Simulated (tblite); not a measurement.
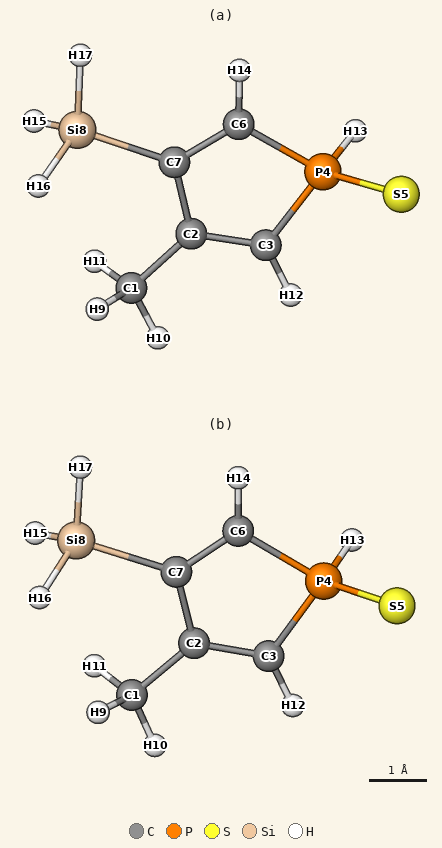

The structure of C$_{5}$H$_{9}$PSSi before (top) and after (bottom) a relaxation, at one scale.

A ball-and-stick model, seen at a tilt.

Method: GFN2-xTB geometry optimisation, gas phase (tblite 0.8.0). 

**What changed between the two?**

The energy falls by 17.8 kJ/mol in 41 geometry steps. H9 moves most after the best rigid fit: 0.12 Å. By element the largest moves are H 0.12 Å, S 0.11 Å, C 0.09 Å, Si 0.04 Å, P 0.03 Å. Among the contacts that change: C7–Si8 1.841 → 1.889 Å, C3–P4 1.765 → 1.801 Å, P4–C6 1.776 → 1.806 Å, Si8–H16 1.486 → 1.464 Å. Among the angles between lasting bonds that change: S5–P4–H13 109.1° → 115.8°, C3–P4–H13 109.2° → 104.1°, C2–C3–P4 114.3° → 110.0°.
